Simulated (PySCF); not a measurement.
# Two runs on C3H9NSi

System: C3H9NSi.
Method of run A: GIAO PBE0/6-31G* NMR shielding, non-relativistic, gas phase (PySCF 2.14.0).

The geometry comes from this level: PBE0-D3(BJ)/def2-SVP. Text and figures count atoms from 1; the logs count them from 0 in places.

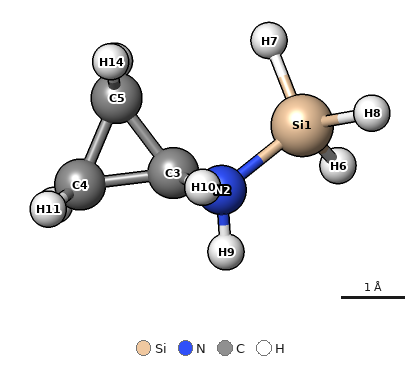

The input geometry (ball-and-stick view, seen at a tilt; atoms are numbered from 1 in the order of the input).

Input file, run A:
```
{"job": {"kind": "nmr", "xc": "PBE0", "basis": "6-31G*", "pop": true}, "charge": 0, "multiplicity": 1}
Si     1.969199     0.789138     0.077345
N      0.818273    -0.400923     0.601805
C     -0.555715    -0.100511     0.840602
C     -1.602730    -1.053252     0.342600
C     -1.417247     0.273651    -0.331431
H      3.286228     0.091647    -0.022631
H      1.574208     1.334759    -1.256700
H      2.125736     1.964015     1.000320
H      1.169037    -1.172250     1.160441
H     -0.796771     0.416667     1.782374
H     -2.493545    -1.216659     0.954693
H     -1.239162    -1.935601    -0.190123
H     -0.940440     0.272807    -1.314824
H     -2.174129     1.049080    -0.189751
```

The first line tells a small driver script what to run in PySCF; the rest is the geometry in Å.

Command:
```bash
OMP_NUM_THREADS=1 python <driver script> task.json out
```

Hardware: 1 CPU thread, shared host.

Output (run A):
```
coarse grid: 11528 points
cycle   1  E = -463.6059921844  dE =  4.612e-01  |g| = 3.999e-01  |ddm| = 3.244e+00
cycle   2  E = -463.5864083703  dE =  1.958e-02  |g| = 4.987e-01  |ddm| = 8.684e-01
cycle   3  E = -463.6459622768  dE = -5.955e-02  |g| = 4.981e-02  |ddm| = 5.128e-01
cycle   4  E = -463.6463728809  dE = -4.106e-04  |g| = 2.724e-02  |ddm| = 6.923e-02
cycle   5  E = -463.6465513721  dE = -1.785e-04  |g| = 2.534e-03  |ddm| = 2.605e-02
cycle   6  E = -463.6465528911  dE = -1.519e-06  |g| = 4.649e-04  |ddm| = 3.269e-03
final grid: 104896 points
cycle   7  E = -463.5953362111  dE = -1.971e-05  |g| = 7.178e-03  |ddm| = 1.835e-02
cycle   8  E = -463.5953290416  dE =  7.170e-06  |g| = 9.117e-03  |ddm| = 1.592e-02
cycle   9  E = -463.5953496436  dE = -2.060e-05  |g| = 6.981e-04  |ddm| = 8.921e-03
cycle  10  E = -463.5953497514  dE = -1.078e-07  |g| = 1.968e-04  |ddm| = 7.917e-04
cycle  11  E = -463.5953497601  dE = -8.655e-09  |g| = 2.422e-05  |ddm| = 1.841e-04
cycle  12  E = -463.5953497602  dE = -1.467e-10  |g| = 6.199e-06  |ddm| = 4.440e-05
converged SCF energy = -463.5953497602

GIAO shielding tensors (ppm)
atom      isotropic    diamagn.    paramagn.     s11        s22        s33       span
  0 Si     448.494     881.357    -432.863    407.498    433.456    504.528     97.030
  1 N      243.101     317.850     -74.749    213.989    229.139    286.175     72.186
  2 C      168.728     243.037     -74.309    142.365    145.653    218.166     75.800
  3 C      181.623     255.406     -73.783    152.346    179.305    213.217     60.871
  4 C      184.252     252.700     -68.448    154.764    181.655    216.338     61.574
  5 H       27.303      28.903      -1.600     24.032     25.244     32.634      8.603
  6 H       27.137      30.081      -2.944     23.146     26.432     31.831      8.685
  7 H       27.079      28.933      -1.855     23.435     25.144     32.657      9.222
  8 H       32.017      30.174       1.843     22.082     30.650     43.320     21.238
  9 H       29.774      29.390       0.384     22.387     28.699     38.235     15.848
 10 H       31.434      30.165       1.268     26.023     27.325     40.952     14.929
 11 H       31.568      31.059       0.508     26.407     29.118     39.178     12.771
 12 H       31.257      31.634      -0.377     26.764     28.485     38.522     11.758
 13 H       31.473      30.531       0.942     26.245     27.119     41.054     14.809
```

The input of run B differs as follows (lines with − go, lines with + come):
```diff
-"basis": "6-31G*"
+"basis": "cc-pVTZ"
```

Predict how the results change.

The total energy of run B is 62.0 kcal/mol lower, which measures the change of settings and not a stability. The HOMO goes from −6.58 to −6.82 eV. The LUMO goes from 1.15 to 0.75 eV. Of all shieldings, the largest change is that of Si1, by −37.6 ppm. The number of SCF iterations is the same. The basis functions go from 92 to 280.

Output (run B):
```
coarse grid: 11528 points
cycle   1  E = -463.6542180955  dE =  4.446e-01  |g| = 4.131e-01  |ddm| = 7.046e+00
cycle   2  E = -463.6287296991  dE =  2.549e-02  |g| = 5.386e-01  |ddm| = 1.482e+00
cycle   3  E = -463.6944112361  dE = -6.568e-02  |g| = 5.528e-02  |ddm| = 8.456e-01
cycle   4  E = -463.6948430314  dE = -4.318e-04  |g| = 3.282e-02  |ddm| = 1.134e-01
cycle   5  E = -463.6950879282  dE = -2.449e-04  |g| = 4.224e-03  |ddm| = 4.958e-02
cycle   6  E = -463.6950916449  dE = -3.717e-06  |g| = 6.652e-04  |ddm| = 7.089e-03
final grid: 104896 points
cycle   7  E = -463.6941782932  dE = -5.975e-05  |g| = 7.669e-03  |ddm| = 1.022e-01
cycle   8  E = -463.6941690569  dE =  9.236e-06  |g| = 9.888e-03  |ddm| = 2.819e-02
cycle   9  E = -463.6941921527  dE = -2.310e-05  |g| = 7.769e-04  |ddm| = 1.538e-02
cycle  10  E = -463.6941922583  dE = -1.055e-07  |g| = 3.697e-04  |ddm| = 1.566e-03
cycle  11  E = -463.6941922881  dE = -2.983e-08  |g| = 4.695e-05  |ddm| = 5.183e-04
cycle  12  E = -463.6941922886  dE = -4.737e-10  |g| = 1.144e-05  |ddm| = 7.307e-05
converged SCF energy = -463.6941922886

GIAO shielding tensors (ppm)
atom      isotropic    diamagn.    paramagn.     s11        s22        s33       span
  0 Si     410.911     886.234    -475.323    361.553    391.581    479.597    118.044
  1 N      235.656     305.129     -69.473    207.185    218.263    281.520     74.335
  2 C      160.903     242.763     -81.860    132.516    135.494    214.697     82.182
  3 C      175.763     247.565     -71.803    143.571    173.873    209.846     66.275
  4 C      178.434     247.681     -69.247    146.695    175.737    212.871     66.175
  5 H       26.842      28.768      -1.927     23.628     24.814     32.083      8.455
  6 H       26.708      30.432      -3.724     22.869     26.040     31.214      8.345
  7 H       26.527      28.995      -2.468     23.086     24.380     32.116      9.030
  8 H       30.721      30.377       0.345     21.089     29.536     41.540     20.451
  9 H       29.057      30.232      -1.175     21.688     27.749     37.733     16.045
 10 H       30.831      29.811       1.020     25.294     26.450     40.748     15.455
 11 H       31.072      30.101       0.971     25.726     28.583     38.907     13.181
 12 H       30.795      31.311      -0.516     26.265     27.714     38.407     12.142
 13 H       30.900      30.780       0.120     25.515     26.350     40.835     15.320
```

The two runs side by side:

```csv
quantity,run A,run B
outcome,converged,converged
total energy (hartree),−463.595350,−463.694192
HOMO (eV),−6.58,−6.82
LUMO (eV),1.15,0.75
dipole moment (D),1.10,1.09
shielding of Si1 (ppm),448.5,410.9
shielding of N2 (ppm),243.1,235.7
shielding of C3 (ppm),168.7,160.9
shielding of C4 (ppm),181.6,175.8
shielding of C5 (ppm),184.3,178.4
shielding of H9 (ppm),32.0,30.7
shielding of H10 (ppm),29.8,29.1
SCF iterations,12,12
basis functions,92,280
wall time (shared host),8.5 s,62 s
```

Hardware used for the timed runs behind this: one thread of Arm Neoverse V1. The machines were shared with other jobs.
